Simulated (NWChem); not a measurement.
**Energy and gradient calculation, with input and output: C$_{2}$H$_{6}$F$_{2}$Ge**

- system: C$_{2}$H$_{6}$F$_{2}$Ge, SMILES [CH3][Ge]([CH3])([F])[F]
- method: B3LYP/6-31G*, RKS (NWChem 7.3.0)

The geometry comes from this level: PBE0-D4/def2-TZVP.

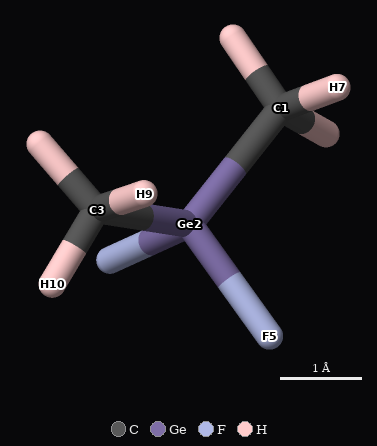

The structure (stick view, seen at a tilt; atoms are numbered from 1 in the order of the input). Sticks mark near contacts.

## Input
```python
from ase import Atoms
from ase.calculators.nwchem import NWChem

molecule = Atoms(['C', 'Ge', 'C', 'F', 'F', 'H', 'H', 'H', 'H', 'H', 'H'], positions=[
    [-1.558300, 0.465000, 0.527900],
    [0.155800, 0.441400, -0.350300],
    [1.388500, -1.016900, -0.097200],
    [-0.124600, 0.603500, -2.056400],
    [0.983200, 1.909000, 0.070700],
    [-2.088200, 1.375000, 0.246100],
    [-1.427400, 0.448700, 1.610500],
    [-2.148800, -0.400400, 0.225200],
    [1.660100, -1.102300, 0.955500],
    [2.287400, -0.826700, -0.683600],
    [0.937600, -1.953200, -0.428000],
])

calc = NWChem(
    label='c2h6f2ge',
    theory='dft',
    memory='2200 mb',
    basis='6-31G*',
    basispar='spherical bse',
    dft={'xc': 'b3lyp', 'mult': '1', 'grid': 'fine', 'convergence': 'energy 1e-08', 'iterations': '100', 'mulliken': None},
)
molecule.calc = calc

forces = molecule.get_forces()
print(f"energy = {molecule.get_potential_energy():.6f} eV")
print("forces (eV/A):")
for s, f in zip(molecule.symbols, forces):
    print(f"{s:2s} {f[0]:10.5f} {f[1]:10.5f} {f[2]:10.5f}")
print("dipole (e A):", molecule.get_dipole_moment().round(4))
```

## File c2h6f2ge.nwi
```
title "c2h6f2ge"

permanent_dir c2h6f2ge

scratch_dir c2h6f2ge

start c2h6f2ge

geometry units angstrom nocenter noautosym noautoz
  C  -1.5583000000000000e+00 4.6500000000000002e-01 5.2790000000000004e-01
  Ge 1.5579999999999999e-01 4.4140000000000001e-01 -3.5030000000000000e-01
  C  1.3885000000000001e+00 -1.0168999999999999e+00 -9.7199999999999995e-02
  F  -1.2460000000000000e-01 6.0350000000000004e-01 -2.0564000000000000e+00
  F  9.8319999999999996e-01 1.9090000000000000e+00 7.0699999999999999e-02
  H  -2.0882000000000001e+00 1.3750000000000000e+00 2.4610000000000001e-01
  H  -1.4274000000000000e+00 4.4869999999999999e-01 1.6105000000000000e+00
  H  -2.1488000000000000e+00 -4.0039999999999998e-01 2.2520000000000001e-01
  H  1.6600999999999999e+00 -1.1023000000000001e+00 9.5550000000000002e-01
  H  2.2873999999999999e+00 -8.2669999999999999e-01 -6.8359999999999999e-01
  H  9.3759999999999999e-01 -1.9532000000000000e+00 -4.2799999999999999e-01
end

memory 2200 mb

basis spherical bse noprint
   * library 6-31G*
end

dft
  xc b3lyp
  mult 1
  grid fine
  convergence energy 1e-08
  iterations 100
  mulliken
end

task dft gradient
```

Hardware: 1 thread of INTEL XEON PLATINUM @ 2.30GHz (Emerald Rapids), 24 GiB of memory available, shared host.

Launched with:
```bash
export ASE_NWCHEM_COMMAND="nwchem PREFIX.nwi > PREFIX.nwo"
python run.py
```

## What the program printed
```
energy = -64119.858287 eV
forces (eV/A):
C    -0.21875   -0.01373    0.12547
Ge   -0.02016   -0.06453    0.05024
C     0.14198   -0.20024    0.04633
F    -0.06741    0.03636   -0.40341
F     0.19566    0.34638    0.10166
H    -0.05116    0.08310   -0.02443
H     0.00627   -0.00303    0.10907
H    -0.06520   -0.08747   -0.02592
H     0.03137   -0.01471    0.10670
H     0.08716    0.01538   -0.05497
H    -0.03970   -0.09755   -0.03080
dipole (e A): [-0.1775 -0.5288  0.417 ]
```

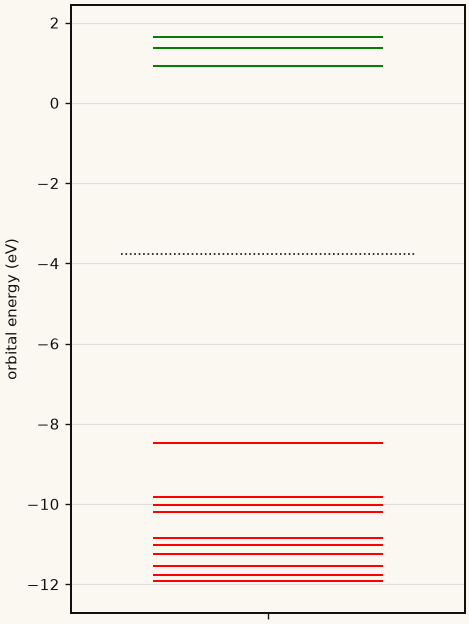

Orbital energies near the frontier; the dotted line parts filled from empty levels, and levels within 0.02 eV of each other stand side by side. Highest filled −8.47 eV, lowest empty 0.93 eV, 9.40 eV apart.

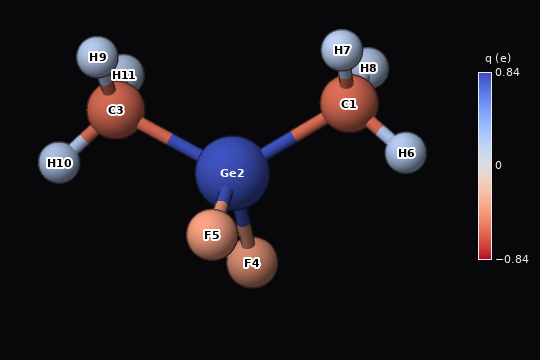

Mulliken charges, as the colour of each atom (ball-and-stick view, seen at a tilt; atoms are numbered from 1 in the order of the input). By element: C −0.57, Ge +0.80, F −0.40 and H +0.18 to +0.20 e.

## Key numbers

- outcome: converged
- total energy: −2356.361349 hartree
- basis functions: 100
- largest force: 0.411 eV/Å
- HOMO: −8.47 eV
- LUMO: 0.93 eV
- dipole moment: 3.35 D
- wall time: 39 s
- peak memory: 0.13 GiB
